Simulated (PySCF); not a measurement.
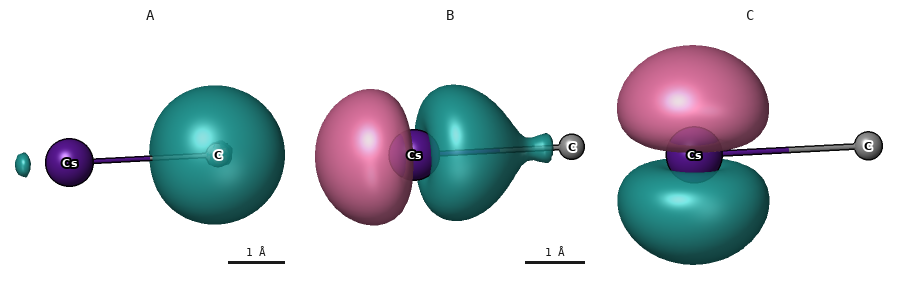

Figure. CsC (quartet). Three frontier β-spin orbitals, each drawn at the value that holds 80 % of its norm (teal and pink are the two phases), in no order; of a degenerate pair one member is drawn.

Core potentials replace the inner electrons of Cs.

Level of theory: PBE0/def2-TZVP, non-relativistic Hamiltonian with scalar-relativistic core potentials where named, at a bond length of 2.751 Å in PySCF.

Name the orbitals and rank them from lowest to highest energy.

Answer. Orbital C: π, occupied in this spin, −14.72 eV; almost wholly on Cs.
Orbital B: σ, occupied in this spin, −14.59 eV; mainly on Cs (95 %).
Orbital A: σ, occupied in this spin, −8.81 eV; mainly on C (95 %).
